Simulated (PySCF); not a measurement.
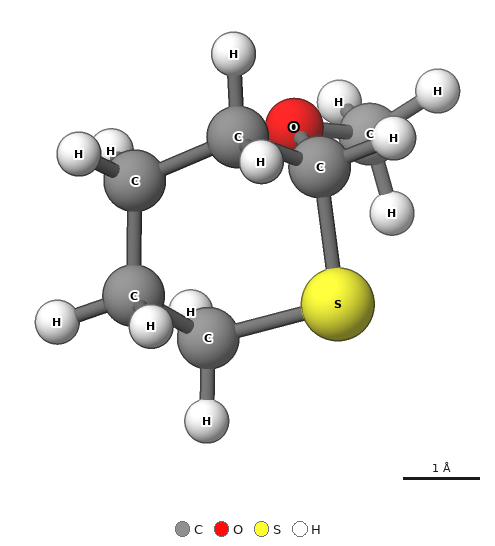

**Figure 1.** The structure (ball-and-stick view, seen at a tilt).

NMR shielding calculation, with input and output: C₆H₁₂OS

System: C₆H₁₂OS.
Method: GIAO PBE0/pcSseg-1 NMR shielding, non-relativistic, gas phase (PySCF 2.14.0).

The geometry comes from this level: PBE0-D3(BJ)/def2-SVP. Figures and captions count atoms from 1; the log counts them from 0 in places.

## The input
```
{"job": {"xc": "PBE0", "basis": "pcSseg-1", "kind": "nmr", "pop": true}, "charge": 0, "multiplicity": 1}
C      2.697646    -0.430354    -0.425980
O      1.486641     0.249575    -0.590565
C      0.799195     0.521965     0.587389
C     -0.347476     1.461508     0.252302
C     -1.368967     0.848316    -0.700050
C     -2.015415    -0.421774    -0.156073
C     -0.999070    -1.506603     0.162424
S      0.192667    -0.993963     1.436523
H      3.119366    -0.601833    -1.425790
H      3.418961     0.164800     0.168391
H      2.547263    -1.400051     0.082176
H      1.470272     0.985837     1.338081
H      0.086372     2.368322    -0.200786
H     -0.830233     1.759936     1.196499
H     -0.866279     0.622704    -1.655345
H     -2.148277     1.594357    -0.922933
H     -2.736586    -0.813607    -0.893939
H     -2.588528    -0.189572     0.758292
H     -1.483203    -2.411281     0.559658
H     -0.439498    -1.797604    -0.741386
```

The first line tells a small driver script what to run in PySCF; the rest is the geometry in Å.

Run on 1 CPU thread, shared host.

Launched with:
```bash
OMP_NUM_THREADS=1 python <driver script> task.json out
```

## Output
```
coarse grid: 16672 points
cycle   1  E = -708.5842175128  dE =  9.221e-01  |g| = 5.693e-01  |ddm| = 3.921e+00
cycle   2  E = -708.5302133077  dE =  5.400e-02  |g| = 7.999e-01  |ddm| = 1.114e+00
cycle   3  E = -708.6506562601  dE = -1.204e-01  |g| = 8.911e-02  |ddm| = 7.146e-01
cycle   4  E = -708.6520867316  dE = -1.430e-03  |g| = 3.652e-02  |ddm| = 1.265e-01
cycle   5  E = -708.6523757264  dE = -2.890e-04  |g| = 7.431e-03  |ddm| = 4.017e-02
cycle   6  E = -708.6523875491  dE = -1.182e-05  |g| = 2.623e-03  |ddm| = 1.054e-02
cycle   7  E = -708.6523891382  dE = -1.589e-06  |g| = 6.043e-04  |ddm| = 3.384e-03
final grid: 154672 points
cycle   8  E = -708.7145899467  dE = -4.295e-05  |g| = 1.263e-02  |ddm| = 3.382e-02
cycle   9  E = -708.7145608772  dE =  2.907e-05  |g| = 1.744e-02  |ddm| = 2.259e-02
cycle  10  E = -708.7146238572  dE = -6.298e-05  |g| = 1.139e-03  |ddm| = 1.362e-02
cycle  11  E = -708.7146241258  dE = -2.686e-07  |g| = 2.487e-04  |ddm| = 1.193e-03
cycle  12  E = -708.7146241379  dE = -1.213e-08  |g| = 1.006e-04  |ddm| = 3.889e-04
cycle  13  E = -708.7146241400  dE = -2.111e-09  |g| = 3.479e-05  |ddm| = 1.378e-04
cycle  14  E = -708.7146241403  dE = -2.590e-10  |g| = 3.466e-06  |ddm| = 2.723e-05
```

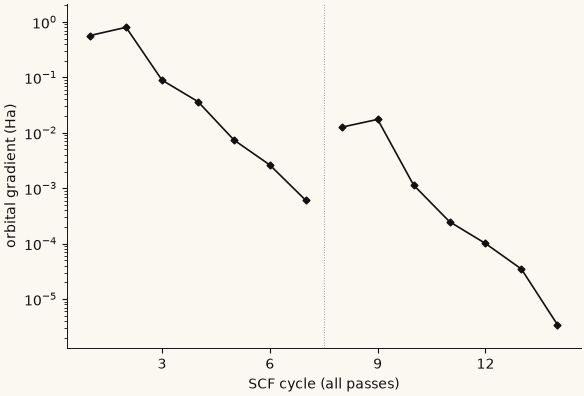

**Figure 2.** Convergence of the self-consistent field: orbital gradient against the SCF cycle. The dotted line marks the change from a coarse to the final integration grid. The first 7 cycles use a coarse grid, the final grid takes over at cycle 8, and the field converges after 14 cycles in all.

```
converged SCF energy = -708.7146241403

GIAO shielding tensors (ppm)
atom      isotropic    diamagn.    paramagn.     s11        s22        s33       span
  0 C      128.864     242.998    -114.134     95.305    109.072    182.215     86.910
  1 O      289.635     399.650    -110.015    262.548    280.539    325.818     63.270
  2 C      100.252     248.112    -147.860     64.419     92.555    143.783     79.364
  3 C      148.430     245.774     -97.344    130.141    152.627    162.523     32.381
  4 C      162.472     245.606     -83.135    154.670    161.608    171.136     16.466
  5 C      155.116     246.227     -91.112    144.405    157.028    163.914     19.510
  6 C      156.441     248.663     -92.222    146.307    152.971    170.044     23.736
  7 S      512.584    1056.810    -544.226    355.368    494.798    687.586    332.218
  8 H       27.755      27.992      -0.237     23.580     25.288     34.397     10.817
  9 H       28.548      27.877       0.670     24.354     25.552     35.738     11.384
 10 H       27.251      28.924      -1.674     22.543     26.836     32.374      9.831
 11 H       27.314      31.729      -4.415     23.698     25.899     32.344      8.646
 12 H       29.369      29.713      -0.344     24.926     27.458     35.722     10.796
 13 H       29.532      29.979      -0.448     26.576     27.177     34.842      8.266
 14 H       29.410      30.336      -0.926     25.694     28.548     33.987      8.292
 15 H       29.978      28.838       1.140     24.664     27.745     37.525     12.861
 16 H       29.585      28.407       1.178     24.734     27.190     36.832     12.097
 17 H       29.759      29.300       0.459     26.106     27.830     35.341      9.235
 18 H       29.332      29.378      -0.046     23.564     27.154     37.280     13.716
 19 H       28.440      30.562      -2.123     23.689     27.678     33.952     10.262
```

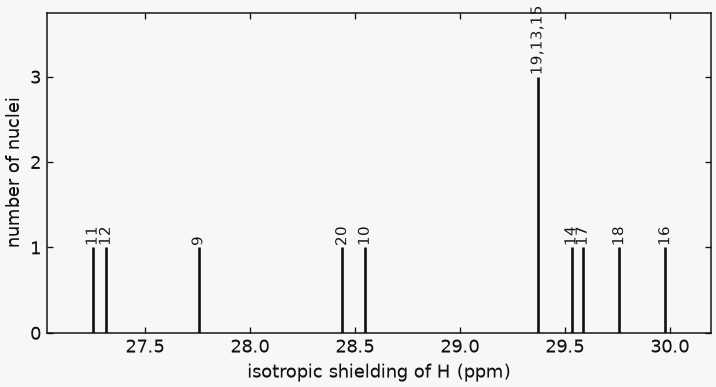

**Figure 3.** Isotropic shieldings of the hydrogen nuclei in this fixed geometry, labelled by atom number; shielding grows to the right, so chemical shift grows to the left. The least shielded is H11 (27.3 ppm), the most shielded H16 (30.0 ppm).

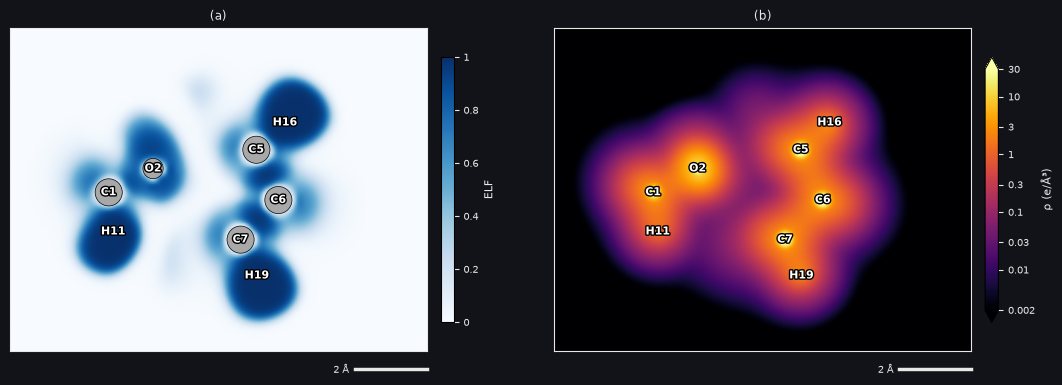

**Figure 4.** (a) ELF; (b) total electron density on the plane of atoms C5, C6 and C7. Grey discs, where drawn, cover atomic cores. The section cuts through C, O and H sites. C–O (1.40 Å): ρ at the midpoint is about 2.1 e/Å³, with its minimum of 1.8 e/Å³ about 0.5 Å from C; the ELF peaks at about 0.90 between the atoms, which marks a polar covalent bond. C–H (1.11 Å): ρ at the midpoint is about 2 e/Å³; the ELF climbs to about 1 towards the hydrogen, as it does in any bond to H (a covalent bond by its length).

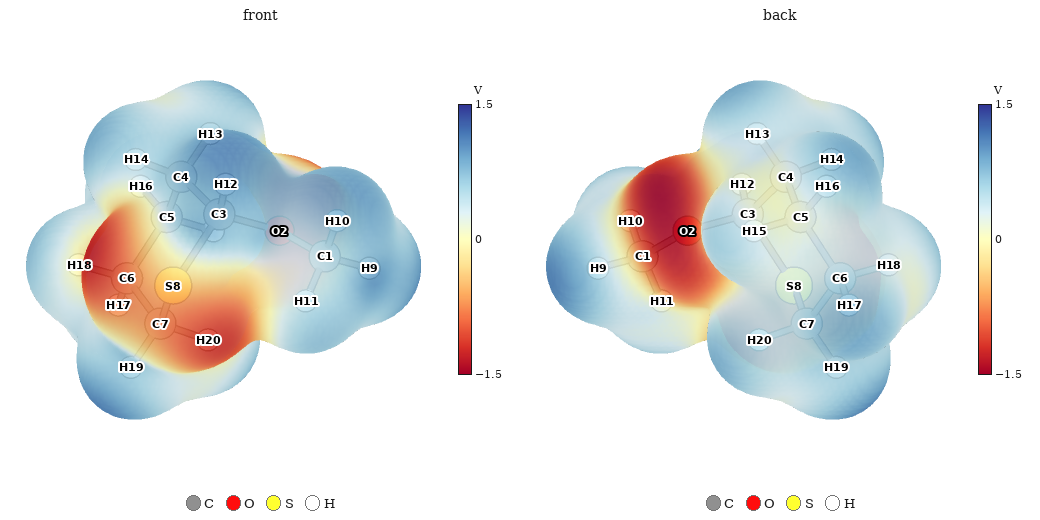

**Figure 5.** The electrostatic potential painted on the density surface at 0.004 e/bohr³, seen at a tilt and from behind; red is negative and blue positive. A positive charge is drawn to the negative regions and a negative charge to the positive ones. Its dipole moment is 0.82 D.

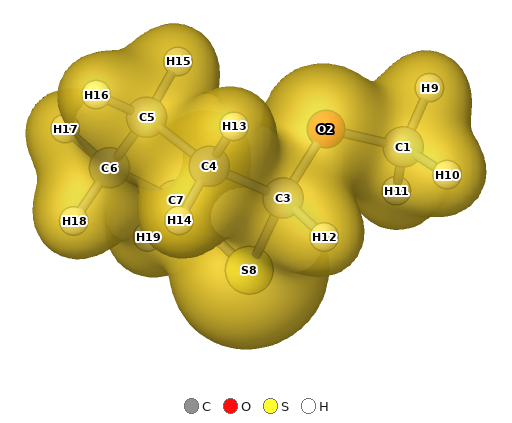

**Figure 6.** Isosurface of the total electron density at 0.2 e/Å³ (yellow), seen from the side. At this value the surface is in one piece. On the grid the lowest density along these lines, outside the cores, is 1.9 e/Å³ (C–O, 1.39 Å), 1.7 e/Å³ (C–C, 1.52 Å), 1.2 e/Å³ (C–S, 1.82 Å) and 1.9 e/Å³ (C–H, 1.10 Å).

## Key numbers

- outcome: converged
- total energy: −708.714624 hartree
- HOMO: −6.44 eV
- LUMO: 1.17 eV
- dipole moment: 0.82 D
- isotropic shielding, C: 100.3 to 162.5 ppm
- isotropic shielding, O: 289.6 ppm
- isotropic shielding, S: 512.6 ppm
- isotropic shielding, H: 27.3 to 30.0 ppm
- wall time: 41 s
- peak memory: 1 GiB

Hardware: one thread of Arm Neoverse V2. The machine was shared with other jobs.
